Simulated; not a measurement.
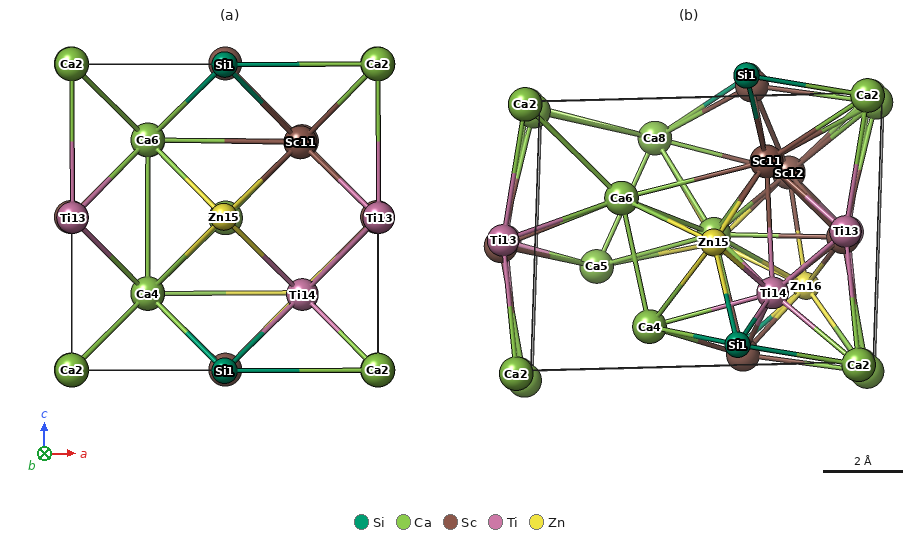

The structure of crystalline Ca7Sc4Ti2Zn2Si (a generated structure, set up in P1) (coarse preliminary run) before (left) and after (right) a relaxation, at one scale.

A ball-and-stick model of the cell of the calculation, seen along the b axis.

Case: elements placed on the bcc lattice at random.

Theory: DFT r2SCAN, scalar-relativistic, plane waves, PAW. (plane-wave cutoff 500 eV; k-point mesh 2 × 2 × 2; occupations gaussian; smearing width 0.1 eV; mesh shifted by (0.5, 0.5, 0.5); no spin polarisation; cell and atoms relaxed; force threshold 0.04 eV/Å; at most 50 steps)

Question: What changed between the two?

Answer: The run was cut off at its time limit before the relaxation converged, so the last structure is only a point on the way. The Si atom moves most relative to the cell: 1.22 Å along [3 −2 2]. Largest moves by element: Si 1.22 Å, Sc 1.11 Å, Ca 1.09 Å, Ti 1.00 Å, Zn 0.52 Å. Cell: a 7.800 → 8.726 Å (+11.9 %), b 7.800 → 7.520 Å (−3.6 %), c 7.800 → 6.863 Å (−12.0 %), α 90.0° → 90.2°, β 90.0° → 86.6°, γ 90.0° → 89.2°. Volume −5.3 %. Among the contacts that change: Ca–Sc 3.411 → 5.431 Å, Ca–Ti 3.348 → 5.069 Å, Ca–Sc 3.338 → 4.997 Å, Ca–Si 3.389 → 5.023 Å. New bonds form, among them: Ca–Sc (3.87 → 3.16 Å), Ca–Sc (3.87 → 3.21 Å), Ca–Ti (3.94 → 3.25 Å), Sc–Si (3.94 → 2.84 Å). Bonds break, among them: Ca–Sc (3.34 → 5.00 Å), Ca–Sc (3.36 → 4.64 Å), Ca–Sc (3.38 → 4.66 Å), Ca–Sc (3.41 → 5.43 Å). Among the angles between lasting bonds that change: Ca–Si–Sc 179.6° → 126.9°, Ca–Ca–Sc 55.4° → 100.8°, Sc–Ca–Zn 109.5° → 153.8°. The space group stays P1 (No. 1). After 17 geometry steps the energy has fallen by 344 meV per atom. Largest force component: 1.3 eV/Å at the start, 0.16 eV/Å at the end. The pressure goes from −3.45 to 0.00 GPa. The run took 12 min on 4 threads of Intel(R) Xeon(R) Platinum 8488C (Sapphire Rapids) (shared host), peak memory 2.1 GiB.
